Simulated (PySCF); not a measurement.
NMR shielding calculation, with input and output: C6H6F2O

The run: NMR shielding calculation of C6H6F2O, SMILES FC(F)C1C=COC=C1. Method and program: GIAO PBE0/pcSseg-1 NMR shielding, non-relativistic, gas phase (PySCF 2.14.0).

The geometry comes from this level: GFN2-xTB, MD frame at 250 fs, 600 K. It belongs to a series of runs on one base structure; here: MD frame at 250 fs, 600 K. Figures and captions count atoms from 1; the log counts them from 0 in places.

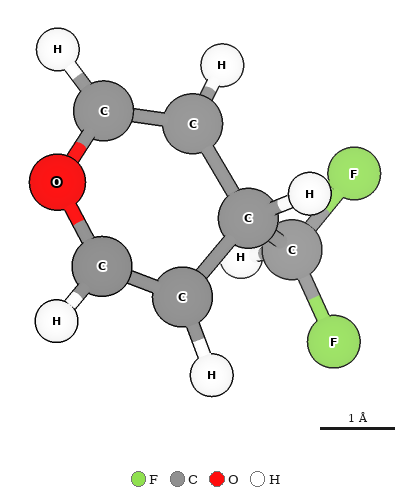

**Figure 1.** The structure as given in the input (ball-and-stick view, seen at a tilt).

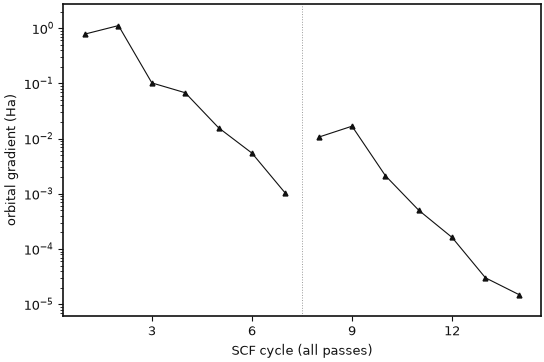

**Figure 2.** Convergence of the self-consistent field: orbital gradient against the SCF cycle. The dotted line marks the change from a coarse to the final integration grid. The first 7 cycles use a coarse grid, the final grid takes over at cycle 8, and the field converges after 14 cycles in all.

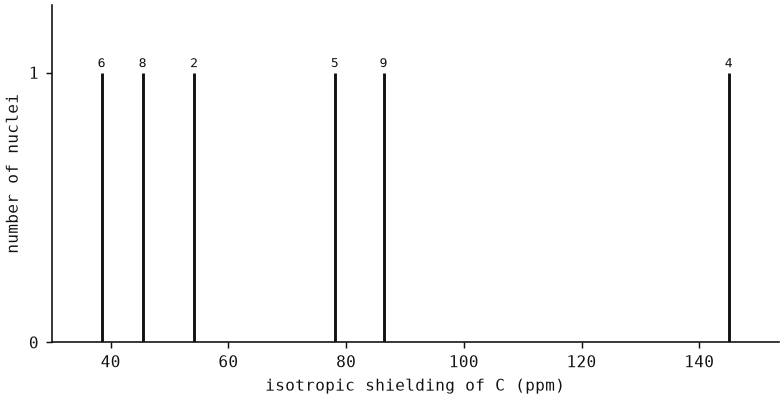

**Figure 3.** Isotropic shieldings of the carbon nuclei in this fixed geometry, labelled by atom number; shielding grows to the right, so chemical shift grows to the left. The least shielded is C6 (38.5 ppm), the most shielded C4 (145.0 ppm).

The input and output of the run follow.

**Input**
```
{"job": {"kind": "nmr", "xc": "PBE0", "basis": "pcSseg-1", "pop": false}, "charge": 0, "multiplicity": 1}
F      1.934300    -1.084800    -0.674900
C      1.334500     0.113700    -0.248200
F      1.980400     1.247400    -0.683800
C     -0.170000     0.001000    -0.545900
C     -0.601100    -1.211300     0.284800
C     -1.723900    -1.136800     0.979900
O     -2.439400     0.013900     1.064300
C     -2.071700     1.098700     0.397800
C     -0.952700     1.273300    -0.197500
H      1.615600     0.165300     0.789800
H     -0.279700    -0.329500    -1.596800
H     -0.124400    -2.130800     0.270700
H     -2.131200    -1.895800     1.586800
H     -2.610100     1.981800     0.638000
H     -0.491400     2.256700    -0.528100
```

The first line tells a small driver script what to run in PySCF; the rest is the geometry in Å.

Run as:
```bash
OMP_NUM_THREADS=1 python <driver script> task.json out
```

**What the program printed**
```
coarse grid: 13496 points
cycle   1  E = -506.3009872027  dE =  1.622e+00  |g| = 7.841e-01  |ddm| = 3.565e+00
cycle   2  E = -506.2102056270  dE =  9.078e-02  |g| = 1.115e+00  |ddm| = 1.157e+00
cycle   3  E = -506.4059047659  dE = -1.957e-01  |g| = 1.021e-01  |ddm| = 7.272e-01
cycle   4  E = -506.4070511715  dE = -1.146e-03  |g| = 6.775e-02  |ddm| = 1.269e-01
cycle   5  E = -506.4081371484  dE = -1.086e-03  |g| = 1.573e-02  |ddm| = 6.742e-02
cycle   6  E = -506.4081878716  dE = -5.072e-05  |g| = 5.465e-03  |ddm| = 1.817e-02
cycle   7  E = -506.4081933382  dE = -5.467e-06  |g| = 1.029e-03  |ddm| = 4.772e-03
final grid: 133896 points
cycle   8  E = -506.4879301085  dE = -4.503e-05  |g| = 1.063e-02  |ddm| = 3.136e-02
cycle   9  E = -506.4878996965  dE =  3.041e-05  |g| = 1.679e-02  |ddm| = 1.934e-02
cycle  10  E = -506.4879510870  dE = -5.139e-05  |g| = 2.132e-03  |ddm| = 1.283e-02
cycle  11  E = -506.4879521826  dE = -1.096e-06  |g| = 5.040e-04  |ddm| = 2.263e-03
cycle  12  E = -506.4879522356  dE = -5.295e-08  |g| = 1.620e-04  |ddm| = 5.241e-04
cycle  13  E = -506.4879522405  dE = -4.964e-09  |g| = 3.011e-05  |ddm| = 1.374e-04
cycle  14  E = -506.4879522407  dE = -1.422e-10  |g| = 1.499e-05  |ddm| = 3.516e-05
converged SCF energy = -506.4879522407

GIAO shielding tensors (ppm)
atom      isotropic    diamagn.    paramagn.     s11        s22        s33       span
  0 F      297.021     474.964    -177.943    197.212    341.360    352.492    155.280
  1 C       54.172     243.233    -189.060     35.898     53.618     73.000     37.102
  2 F      307.975     472.885    -164.910    213.571    326.913    383.441    169.870
  3 C      145.008     246.938    -101.930    128.466    143.188    163.369     34.903
  4 C       78.085     256.768    -178.683    -33.017    103.803    163.468    196.486
  5 C       38.466     251.030    -212.564    -73.184     75.389    113.192    186.376
  6 O      173.342     391.200    -217.858     65.865    107.154    347.008    281.143
  7 C       45.432     249.943    -204.512    -60.939     77.720    119.514    180.452
  8 C       86.364     258.570    -172.205    -11.308    112.473    157.928    169.236
  9 H       25.651      30.933      -5.282     22.854     26.325     27.774      4.920
 10 H       27.666      29.904      -2.238     25.549     25.606     31.843      6.294
 11 H       27.161      33.489      -6.328     24.566     26.092     30.825      6.258
 12 H       25.507      30.070      -4.563     23.299     24.977     28.246      4.947
 13 H       25.631      28.537      -2.905     22.428     24.613     29.853      7.426
 14 H       25.611      29.612      -4.001     22.826     26.323     27.684      4.858
```

**Key numbers**

```tsv
quantity	value
outcome	converged
total energy	−506.487952 hartree
HOMO	−6.64 eV
LUMO	−0.44 eV
dipole moment	1.80 D
isotropic shielding, F	297.0 to 308.0 ppm
isotropic shielding, C	38.5 to 145.0 ppm
isotropic shielding, O	173.3 ppm
isotropic shielding, H	25.5 to 27.7 ppm
hardware	1 CPU thread, shared host
wall time	54 s
peak memory	0.91 GiB
```

Hardware: one thread of Intel Xeon at 2.5 GHz. The machine was shared with other jobs.
